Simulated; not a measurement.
```json
{"atom": "Ge", "x (Å)": "-0.0608", "y (Å)": "-0.0103", "z (Å)": "0.0375"}
{"atom": "H", "x (Å)": "0.3864", "y (Å)": "-0.1486", "z (Å)": "1.4938"}
{"atom": "F", "x (Å)": "1.3958", "y (Å)": "0.2055", "z (Å)": "-0.8877"}
{"atom": "H", "x (Å)": "-0.8864", "y (Å)": "1.2588", "z (Å)": "-0.1813"}
{"atom": "C", "x (Å)": "-0.9234", "y (Å)": "-1.6031", "z (Å)": "-0.6431"}
{"atom": "H", "x (Å)": "-1.8338", "y (Å)": "-1.8137", "z (Å)": "-0.0757"}
{"atom": "H", "x (Å)": "-1.1887", "y (Å)": "-1.4695", "z (Å)": "-1.6938"}
{"atom": "H", "x (Å)": "-0.2514", "y (Å)": "-2.4595", "z (Å)": "-0.5564"}
```

The calculation used RKS BHLYP-D4/def2-SVP.

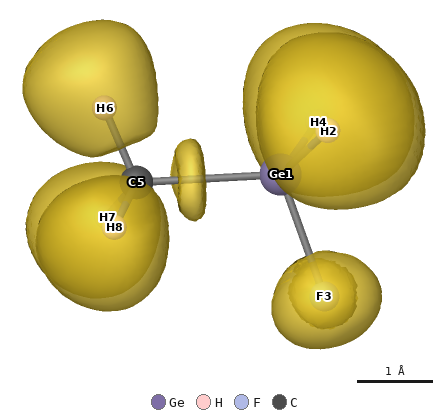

CH5FGe. Isosurface of the ELF at 0.8 (yellow), seen at a tilt. Core shells and regions of very low density are left out.

Question: What do the ELF domains correspond to?

Answer: The ELF exceeds this value in five regions around hydrogen nuclei, one lobe of the valence shell of C pointing towards Ge (polar bonds) and one region wrapped around F (its valence shell).

Values along some short contacts:
Ge–F (1.74 Å): the ELF peaks at about 0.80 in the valence shell of F, 0.6 Å from its nucleus, and is about 0.20 at the midpoint. C–Ge (1.94 Å): the ELF peaks at about 0.95 in the valence shell of C, 0.7 Å from its nucleus, and is about 0.75 at the midpoint.

Cost: the BHLYP-D4/def2-SVP relaxation behind this (8 atoms in its input) took 55 s on one thread of Intel Xeon Platinum 8259CL (Skylake/Cascade Lake), with a peak memory of 0.19 GiB. Command: `dft run input.yaml --threads 1 --pin off --max-ram 2048MiB --backend cpu --events-out ev --progress --plain --runs-dir out`. The host was shared with other jobs. The program was a development build.
